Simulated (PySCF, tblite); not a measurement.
# C3H16B2N2Si2: geometry, infrared bands and NMR shifts

Wanted: the infrared bands and NMR shifts of C3H16B2N2Si2 (`CB(C)[C@H]1[SiH2][SiH2]N1[BH2-][NH3+]`), by calculation.

Computed with tblite 0.8.0 and PySCF 2.14.0, with density-fitted response routines of our own, on a single molecule in the gas phase. Atoms count from 0, in the outputs and in this text.

## (1) The molecule as given

25 atoms, charge 0, multiplicity 1; geometry from: force field or distance geometry start.

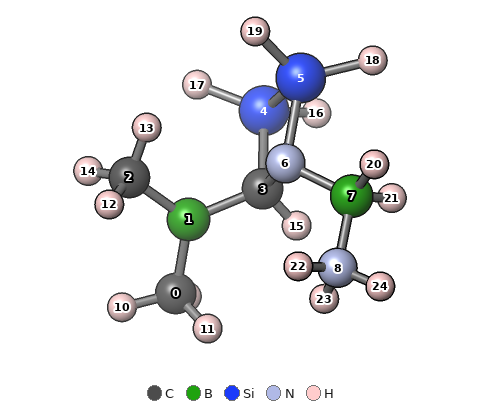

As it starts; carbon dark grey, boron green, silicon blue, nitrogen light blue, hydrogen pink, atoms numbered; sticks join atoms by distance.

## (2) Optimising the geometry with GFN2-xTB

The job: settings as JSON, then the geometry in Å.

```
{"job": {"kind": "relax", "xc": "GFN2-xTB", "basis": "xTB"}, "charge": 0, "multiplicity": 1}
C     -1.515600    -0.144300    -2.270400
B     -1.335300     0.016000    -0.708000
C     -2.451900    -0.534300     0.290500
C      0.018600     0.671200    -0.144800
Si    -0.327500     2.222400     0.879900
Si     0.683000     0.887100     2.248400
N      0.660900    -0.239200     0.849000
B      2.116900    -0.629800     0.470500
N      2.093300    -1.680400    -0.661300
H     -1.498500     0.860000    -2.739400
H     -2.502800    -0.622900    -2.494100
H     -0.711100    -0.771500    -2.681000
H     -2.617900    -1.614100     0.121800
H     -2.163500    -0.374900     1.342600
H     -3.413200     0.018300     0.093000
H      0.680300     0.940200    -0.975500
H      0.501900     3.368400     0.457800
H     -1.749700     2.411600     1.194400
H      2.042600     1.349300     2.603700
H     -0.176200     0.416000     3.343900
H      2.658500    -1.105200     1.417000
H      2.734700     0.325400     0.116500
H      1.456800    -2.456000    -0.391200
H      1.749900    -1.243700    -1.550500
H      3.054900    -2.045500    -0.803600
```

Command:

```console
OMP_NUM_THREADS=1 python probes_run.py task.json out
```

This one command runs all jobs of the session in turn.

Standard output:

```text
step      E/eV     max force
  0    -715.49173    2.827
  1    -715.87398    1.324
  2    -715.99898    0.676
  3    -716.06544    0.580
  4    -716.13707    0.632
  5    -716.20583    0.652
  6    -716.29091    0.621
  7    -716.36281    0.660
  8    -716.41260    0.383
  9    -716.44210    0.309
 10    -716.46588    0.339
 11    -716.49394    0.410
 12    -716.51440    0.272
 13    -716.52617    0.204
 14    -716.53544    0.160
 15    -716.54594    0.258
 16    -716.55766    0.279
 17    -716.56913    0.301
 18    -716.57973    0.295
 19    -716.59142    0.274
 20    -716.60622    0.319
 21    -716.62327    0.308
 22    -716.63929    0.306
 23    -716.65237    0.284
 24    -716.66258    0.226
 25    -716.67145    0.214
 26    -716.68002    0.254
 27    -716.68849    0.258
 28    -716.69776    0.276
 29    -716.70784    0.260
 30    -716.71751    0.258
 31    -716.72582    0.195
 32    -716.73270    0.172
 33    -716.73935    0.179
 34    -716.74650    0.186
 35    -716.75332    0.178
 36    -716.75980    0.238
 37    -716.76662    0.248
 38    -716.77354    0.162
 39    -716.77995    0.213
 40    -716.78633    0.268
 41    -716.79405    0.281
 42    -716.80692    0.267
 43    -716.81827    0.278
 44    -716.83001    0.247
 45    -716.83840    0.212
 46    -716.84662    0.209
 47    -716.85675    0.239
 48    -716.86765    0.287
 49    -716.88074    0.283
 50    -716.89053    0.194
 51    -716.89749    0.146
 52    -716.90327    0.147
 53    -716.91164    0.186
 54    -716.91950    0.220
 55    -716.92756    0.229
 56    -716.93493    0.227
 57    -716.94232    0.206
 58    -716.94820    0.205
 59    -716.95213    0.147
 60    -716.95460    0.124
 61    -716.95675    0.115
 62    -716.95904    0.120
 63    -716.96244    0.132
 64    -716.96441    0.130
 65    -716.96694    0.083
 66    -716.96884    0.085
 67    -716.97049    0.088
 68    -716.97178    0.106
 69    -716.97303    0.087
 70    -716.97425    0.094
 71    -716.97537    0.076
 72    -716.97618    0.054
 73    -716.97680    0.052
 74    -716.97744    0.066
 75    -716.97826    0.070
 76    -716.97920    0.085
 77    -716.98020    0.073
 78    -716.98133    0.082
 79    -716.98279    0.099
 80    -716.98455    0.113
 81    -716.98620    0.096
 82    -716.98736    0.062
 83    -716.98827    0.066
 84    -716.98944    0.081
 85    -716.99107    0.125
 86    -716.99286    0.116
 87    -716.99434    0.095
 88    -716.99547    0.069
 89    -716.99650    0.102
 90    -716.99762    0.132
 91    -716.99870    0.101
 92    -716.99953    0.052
 93    -717.00021    0.052
 94    -717.00101    0.080
 95    -717.00216    0.104
 96    -717.00354    0.087
 97    -717.00474    0.078
 98    -717.00560    0.052
 99    -717.00628    0.065
100    -717.00690    0.065
101    -717.00741    0.055
102    -717.00772    0.036
103    -717.00792    0.034
104    -717.00814    0.035
105    -717.00843    0.048
106    -717.00874    0.041
107    -717.00897    0.024
108    -717.00911    0.022
109    -717.00923    0.022
110    -717.00934    0.023
111    -717.00947    0.029
112    -717.00962    0.028
113    -717.00982    0.046
114    -717.01006    0.055
115    -717.01032    0.046
116    -717.01055    0.045
117    -717.01072    0.032
118    -717.01085    0.025
119    -717.01096    0.028
120    -717.01108    0.030
121    -717.01122    0.032
122    -717.01137    0.024
123    -717.01149    0.025
124    -717.01158    0.021
125    -717.01167    0.028
126    -717.01176    0.023
127    -717.01185    0.017
128    -717.01190    0.013
129    -717.01194    0.017
130    -717.01198    0.017
131    -717.01202    0.015
132    -717.01207    0.017
133    -717.01212    0.011
134    -717.01215    0.010
135    -717.01218    0.011
136    -717.01221    0.013
137    -717.01225    0.013
138    -717.01229    0.013
139    -717.01233    0.014
140    -717.01237    0.013
141    -717.01242    0.014
142    -717.01248    0.020
143    -717.01255    0.022
144    -717.01261    0.020
145    -717.01266    0.016
146    -717.01270    0.011
147    -717.01272    0.010
148    -717.01275    0.010
```

Along the way: (not every step is listed)

```csv
step,energy from step 0 (eV),largest force (eV/Å)
0,0.0000,2.8266
1,-0.3822,1.3244
2,-0.5072,0.6760
3,-0.5737,0.5796
4,-0.6453,0.6319
5,-0.7141,0.6523
6,-0.7992,0.6214
7,-0.8711,0.6602
8,-0.9209,0.3829
21,-1.1315,0.3076
34,-1.2548,0.1861
47,-1.3650,0.2393
60,-1.4629,0.1240
73,-1.4851,0.0523
86,-1.5011,0.1162
99,-1.5145,0.0646
112,-1.5179,0.0281
125,-1.5199,0.0278
138,-1.5206,0.0127
143,-1.5208,0.0221
144,-1.5209,0.0201
145,-1.5209,0.0164
146,-1.5210,0.0110
147,-1.5210,0.0105
148,-1.5210,0.0099
```

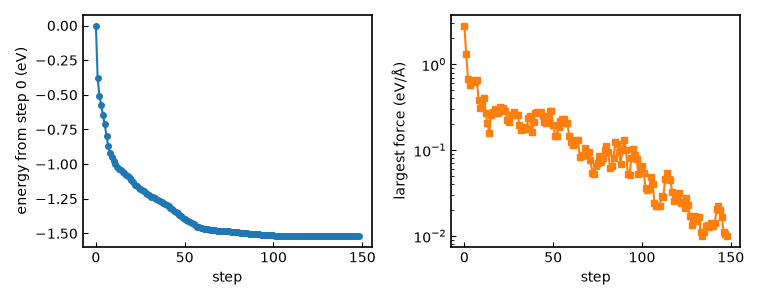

Energy and largest force along the relaxation.

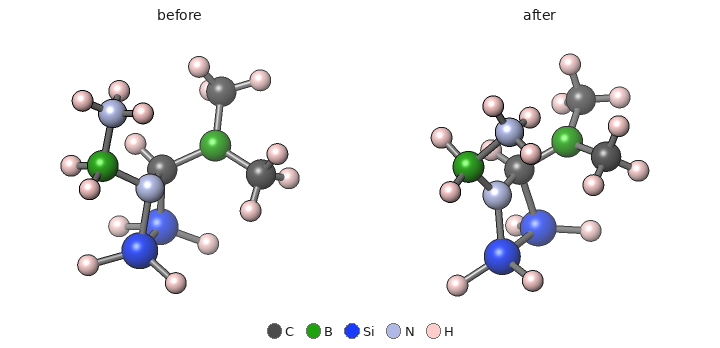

Before and after, at one scale.

Distances of close pairs at the start and the end, largest changes first:

```csv
bond,before (Å),after (Å),change (Å)
Si4–Si5,2.163,2.315,+0.152
B7–N8,1.544,1.685,+0.141
C3–Si4,1.891,1.979,+0.088
Si5–N6,1.796,1.709,-0.087
B1–C3,1.606,1.534,-0.072
N6–B7,1.554,1.487,-0.067
C2–H14,1.126,1.090,-0.036
N8–H23,1.048,1.017,-0.032
```

The final coordinates are the input of the step that follows.

## (3) Vibrational analysis with GFN2-xTB

The job: settings as JSON, then the geometry in Å.

```
{"job": {"kind": "ir", "xc": "GFN2-xTB", "basis": "xTB"}, "charge": 0, "multiplicity": 1}
C     -1.455957     0.417616    -2.315504
B     -0.913974     0.066409    -0.864501
C     -1.682276    -1.039403    -0.014489
C      0.246061     0.874310    -0.268235
Si    -0.655191     2.262033     0.818053
Si     0.749370     1.132735     2.270699
N      1.080274     0.307639     0.810987
B      2.164871    -0.645446     0.455079
N      1.369298    -2.037285    -0.064171
H     -1.225900     1.440273    -2.607126
H     -2.530501     0.275547    -2.416674
H     -0.988854    -0.227085    -3.062233
H     -1.788752    -1.991245    -0.537880
H     -1.229145    -1.230812     0.957166
H     -2.699492    -0.695340     0.173575
H      0.885685     1.375172    -1.004883
H     -0.417268     3.581816     0.209915
H     -2.124913     2.152571     0.827071
H      1.845035     1.873451     2.923335
H      0.160675     0.263698     3.316657
H      2.810514    -0.970032     1.401095
H      2.807299    -0.317421    -0.500270
H      0.913246    -2.471742     0.729113
H      0.664629    -1.691053    -0.709962
H      2.004329    -2.682260    -0.517683
```

Standard output:

```text
mode    cm-1     km/mol
  1      37.2      4.41
  2      49.1     11.96
  3      63.5      1.94
  4      75.9      3.95
  5     123.8      2.96
  6     134.4      2.15
  7     163.1      7.71
  8     178.6      7.62
  9     197.8      3.17
 10     225.5      1.75
 11     278.8      3.27
 12     292.3      9.13
 13     305.8      6.94
 14     362.3      1.02
 15     385.5      2.07
 16     392.6      3.86
 17     427.1      4.17
 18     459.9     20.53
 19     503.9      6.44
 20     512.4     42.07
 21     549.6    234.77
 22     571.5    258.32
 23     607.6     24.37
 24     633.1    127.11
 25     650.0     12.43
 26     676.2    309.00
 27     723.1      4.74
 28     763.1      0.67
 29     779.1      5.76
 30     829.3    307.75
 31     844.7     73.71
 32     844.9     57.54
 33     875.4     38.83
 34     883.4    118.56
 35     915.9     35.37
 36     974.2     88.72
 37     988.2     97.03
 38    1079.0    252.71
 39    1096.5    134.34
 40    1118.4    131.02
 41    1153.9     48.74
 42    1173.7    241.26
 43    1224.4    162.17
 44    1230.4    184.12
 45    1292.7     95.83
 46    1390.2     24.01
 47    1399.1     12.43
 48    1472.4     41.52
 49    1489.2     49.00
 50    1502.3      4.13
 51    1506.0      0.64
 52    1512.3     11.58
 53    1518.9      9.38
 54    2044.7    381.81
 55    2118.3    228.30
 56    2139.0    695.50
 57    2163.7    258.07
 58    2382.1    263.93
 59    2452.4    251.45
 60    2864.9     74.05
 61    2978.2     19.25
 62    2982.6     79.31
 63    3001.4     34.54
 64    3013.3     24.78
 65    3016.8     72.91
 66    3028.0     29.97
 67    3377.7     34.23
 68    3437.4     13.06
 69    3460.8      8.08
```

Which atoms move in the most intense modes:

```csv
cm⁻¹,km/mol,atoms
572,258.3,"H17 23 %, H16 19 %, B7 14 %, H19 10 %"
676,309.0,"H19 26 %, H18 21 %, H17 12 %, H16 12 %"
829,307.8,"H17 37 %, H16 36 %, H19 11 %"
1079,252.7,"H21 46 %, H20 31 %, B7 15 %"
2045,381.8,H19 85 %
2139,695.5,"H17 67 %, H16 23 %"
2164,258.1,"H16 72 %, H17 25 %"
2382,263.9,H21 92 %
```

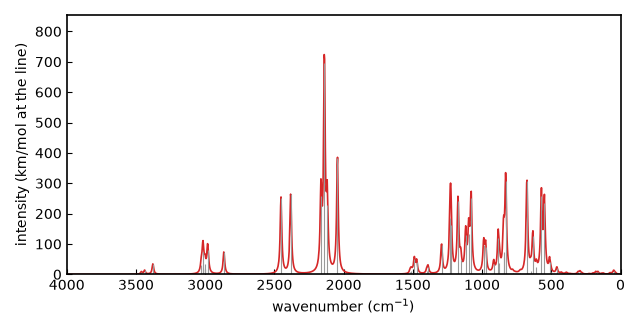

The infrared spectrum from these modes, unscaled. Lines are broadened to a width of 14 cm⁻¹ (Lorentzian).

## (4) Nuclear shieldings: PBE0/pcSseg-1

Same as in step 3 but for these lines:

```diff
@@ -1,2 +1,2 @@
-{"job": {"kind": "ir", "xc": "GFN2-xTB", "basis": "xTB"}, "charge": 0, "multiplicity": 1}
+{"job": {"kind": "nmr", "xc": "PBE0", "basis": "pcSseg-1"}, "charge": 0, "multiplicity": 1}
 C     -1.455957     0.417616    -2.315504
```

With the program's defaults for keys left out, this is: GIAO PBE0/pcSseg-1 NMR shielding, non-relativistic, gas phase.

Standard output:

```text
coarse grid: 20728 points
cycle   1  E = -861.3629859776  dE =  7.730e-01  |g| = 6.586e-01  |ddm| = 4.380e+00
cycle   2  E = -861.2514984401  dE =  1.115e-01  |g| = 9.440e-01  |ddm| = 2.073e+00
cycle   3  E = -861.4757605797  dE = -2.243e-01  |g| = 1.845e-01  |ddm| = 1.541e+00
cycle   4  E = -861.4830066490  dE = -7.246e-03  |g| = 4.052e-02  |ddm| = 2.096e-01
cycle   5  E = -861.4833807705  dE = -3.741e-04  |g| = 1.259e-02  |ddm| = 5.689e-02
cycle   6  E = -861.4834241759  dE = -4.341e-05  |g| = 3.040e-03  |ddm| = 2.044e-02
cycle   7  E = -861.4834264408  dE = -2.265e-06  |g| = 7.033e-04  |ddm| = 3.879e-03
final grid: 187832 points
cycle   8  E = -861.5254656642  dE = -7.658e-05  |g| = 1.048e-02  |ddm| = 5.451e-02
cycle   9  E = -861.5254446574  dE =  2.101e-05  |g| = 1.406e-02  |ddm| = 2.669e-02
cycle  10  E = -861.5254919725  dE = -4.732e-05  |g| = 2.135e-03  |ddm| = 1.732e-02
cycle  11  E = -861.5254929775  dE = -1.005e-06  |g| = 3.403e-04  |ddm| = 2.464e-03
cycle  12  E = -861.5254930013  dE = -2.386e-08  |g| = 1.175e-04  |ddm| = 4.707e-04
cycle  13  E = -861.5254930047  dE = -3.333e-09  |g| = 3.313e-05  |ddm| = 1.712e-04
cycle  14  E = -861.5254930049  dE = -2.642e-10  |g| = 6.977e-06  |ddm| = 3.597e-05
converged SCF energy = -861.5254930049

GIAO shielding tensors (ppm)
atom      isotropic    diamagn.    paramagn.     s11        s22        s33       span
  0 C      176.970     252.817     -75.847    162.133    179.303    189.474     27.341
  1 B       23.827     191.530    -167.704    -37.612    -11.318    120.411    158.023
  2 C      176.763     254.929     -78.166    157.781    182.626    189.883     32.102
  3 C      115.081     253.381    -138.300     83.095    114.221    147.927     64.832
  4 Si     412.299     882.494    -470.195    362.243    391.916    482.738    120.494
  5 Si     389.802     881.482    -491.680    340.418    349.511    479.478    139.060
  6 N      215.637     327.274    -111.637    180.502    192.242    274.168     93.666
  7 B      110.632     189.508     -78.876     97.454    111.088    123.354     25.900
  8 N      219.675     319.207     -99.532    203.181    215.551    240.294     37.113
  9 H       31.006      31.780      -0.774     26.814     30.514     35.690      8.875
 10 H       30.918      30.583       0.335     26.959     29.470     36.324      9.364
 11 H       31.329      30.818       0.511     28.091     28.619     37.278      9.187
 12 H       31.353      31.829      -0.476     27.873     29.580     36.606      8.733
 13 H       30.350      35.028      -4.678     27.611     29.930     33.508      5.896
 14 H       30.861      31.860      -0.999     27.294     28.063     37.226      9.932
 15 H       27.303      34.159      -6.856     24.659     26.636     30.613      5.954
 16 H       27.040      30.498      -3.458     23.857     24.948     32.314      8.458
 17 H       27.723      31.113      -3.390     24.321     27.243     31.604      7.283
 18 H       25.836      29.423      -3.587     22.556     23.279     31.673      9.118
 19 H       25.776      30.214      -4.438     22.047     24.025     31.256      9.210
 20 H       28.974      31.003      -2.029     25.264     29.323     32.335      7.072
 21 H       29.130      31.318      -2.188     24.865     29.596     32.929      8.064
 22 H       29.314      31.883      -2.569     24.209     26.557     37.174     12.965
 23 H       28.987      35.067      -6.080     22.612     26.354     37.995     15.384
 24 H       29.659      29.149       0.509     23.548     24.341     41.087     17.539
```

Run time: 1.8 min. Hardware: 1 thread of Arm Neoverse N1, shared host; peak memory 1.2 GiB.

The references, computed at this level on geometries of the same kind, shield at (ppm): 1H TMS 31.72, 13C TMS 186.9, 29Si TMS 349.2, 15N NH3 267.7, 11B BF3·OEt2 100.1. Their shielding less the atom's gives the shift. The references are single molecules in the gas phase, so shifts against H2O, NH3, PH3, H3PO4 or CFCl3 are not on the usual liquid scales and can be off by tens of ppm. Atoms listed in one row are averaged.

```csv
atoms,environment,σ (ppm),δ (ppm),δ scaled to CDCl3
C3,sp3 CH bonded to B and N and Si,115.1,71.8,68.2
"C0, C2",methyl carbon bonded to B,176.9,10.1,7.9
H19,"hydrogen on a silicon bonded to N, Si, in a 4-membered ring",25.78,5.94,–
H18,"hydrogen on a silicon bonded to N, Si, in a 4-membered ring",25.84,5.88,–
H16,"hydrogen on a silicon bonded to C, Si, in a 4-membered ring",27.04,4.68,–
H15,hydrogen on an sp3 CH bonded to B and N and Si,27.30,4.41,4.27
H17,"hydrogen on a silicon bonded to C, Si, in a 4-membered ring",27.72,3.99,–
H20,hydrogen on a boron bonded to 2 N,28.97,2.74,–
H21,hydrogen on a boron bonded to 2 N,29.13,2.59,–
"H22, H23, H24",hydrogen on a donor nitrogen of a Lewis adduct,29.32,2.40,–
"H9, H10, H11, H12, H13, H14",hydrogen on a methyl carbon bonded to B,30.97,0.75,0.81
B1,boron bonded to 3 C,23.8,76.2,–
B7,"boron bonded to 2 N, 2 H",110.6,-10.6,–
Si5,"silicon bonded to N, Si, 2 H, in a 4-membered ring",389.8,-40.6,–
Si4,"silicon bonded to C, Si, 2 H, in a 4-membered ring",412.3,-63.1,–
N6,"nitrogen bonded to C, B, Si, in a 4-membered ring",215.6,52.1,–
N8,donor nitrogen of a Lewis adduct,219.7,48.1,–
```

The scaled column applies a straight-line fit of computed shieldings to shifts measured in CDCl3 (root-mean-square error 0.16 ppm for H, 1.9 ppm for C).

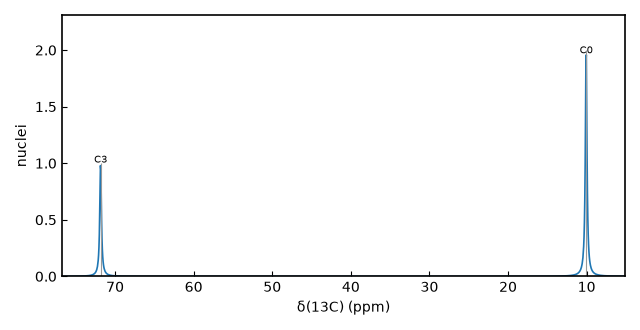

13C lines at the computed shifts, without couplings. Lines are broadened to a width of 0.25 ppm (Lorentzian).

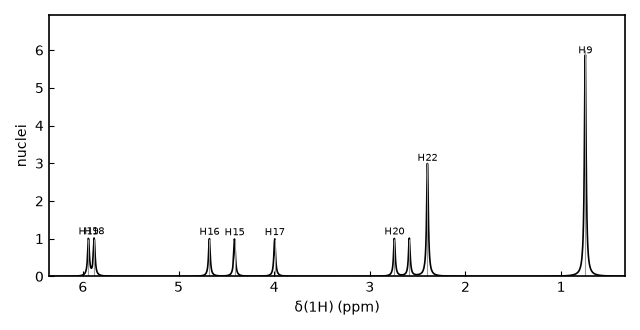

1H lines at the computed shifts, without couplings. Lines are broadened to a width of 0.02 ppm (Lorentzian).

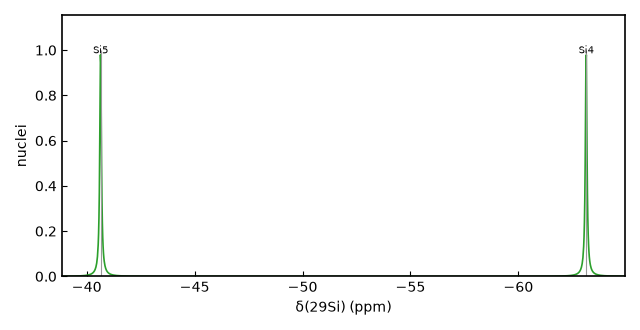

29Si lines at the computed shifts, without couplings. Lines are broadened to a width of 0.09 ppm (Lorentzian).

Charges from the same density, by scheme (e):

```csv
atoms,Mulliken,IAO,Hirshfeld,ESP fit
"C0, C2",-0.49,-0.57,-0.20,-0.78
B1,0.32,0.23,0.15,0.85
C3,-0.36,-0.35,-0.13,-0.55
Si4,0.24,0.41,0.25,0.15
Si5,0.55,0.64,0.28,0.32
N6,-0.79,-0.58,-0.24,-0.13
B7,0.16,-0.13,0.00,0.17
N8,-0.35,-0.44,-0.09,-0.58
```

IAO charges:

C0 -0.57; B1 0.23; C2 -0.57; C3 -0.35; Si4 0.41; Si5 0.64; N6 -0.58; B7 -0.13; N8 -0.44; H9 0.15; H10 0.14; H11 0.16; H12 0.14; H13 0.13; H14 0.17; H15 0.14; H16 -0.09; H17 -0.10; H18 -0.14; H19 -0.15; H20 -0.03; H21 -0.04; H22 0.29; H23 0.29; H24 0.29

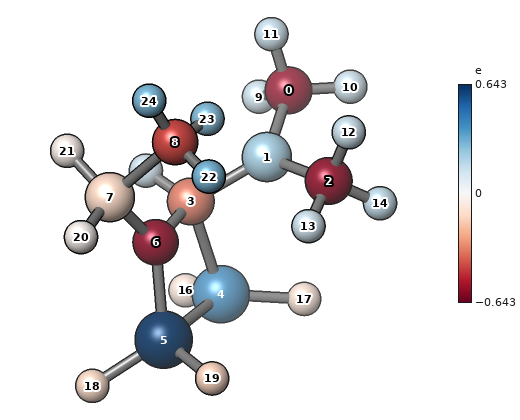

IAO charges, as colours on the atoms.

Mayer bond orders: C0–B1 1.05, B1–C2 1.07, B1–C3 1.08, C3–Si4 0.79, Si4–Si5 0.90, Si5–N6 1.04, N6–B7 0.89, B7–N8 0.56, N6–C3 0.92.

Ring of atoms C3, Si4, Si5, N6: NICS(0) -1.6, NICS(1) -0.4, NICS(1)zz 4.8 ppm (means of both faces).

## (5) What came out

| quantity | value |
| --- | --- |
| strongest single infrared mode (GFN2-xTB) | 2139 cm⁻¹, 696 km/mol |
| zero-point energy (GFN2-xTB) | 119.9 kcal/mol |
| 13C shifts against TMS (PBE0/pcSseg-1, means over atoms taken as alike) | 71.8, 10.1 ppm |
| 1H shifts against TMS (PBE0/pcSseg-1, means over atoms taken as alike) | 5.94, 5.88, 4.68, 4.41, 3.99, 2.74, 2.59, 2.40, 0.75 ppm |
| 11B shifts against BF3·OEt2 (PBE0/pcSseg-1) | 76.2, -10.6 ppm |
| 29Si shifts against TMS (PBE0/pcSseg-1) | -40.6, -63.1 ppm |
| 15N shifts against NH3 (PBE0/pcSseg-1) | 52.1, 48.1 ppm |

In words: Relaxing lowered the energy by 1.521 eV in 148 steps; the close pair that moved most is Si4–Si5, from 2.163 to 2.315 Å. All 69 modes are real, so the xTB geometry is a minimum. The strongest single mode, at 2139 cm⁻¹, moves mainly H17. GFN2-xTB is a fitted tight-binding method: band positions and strengths are rough. Its intensities can rank the bands wrongly. At PBE0/pcSseg-1: The largest span, 158 ppm, is at B1, where the paramagnetic term is -168 ppm.
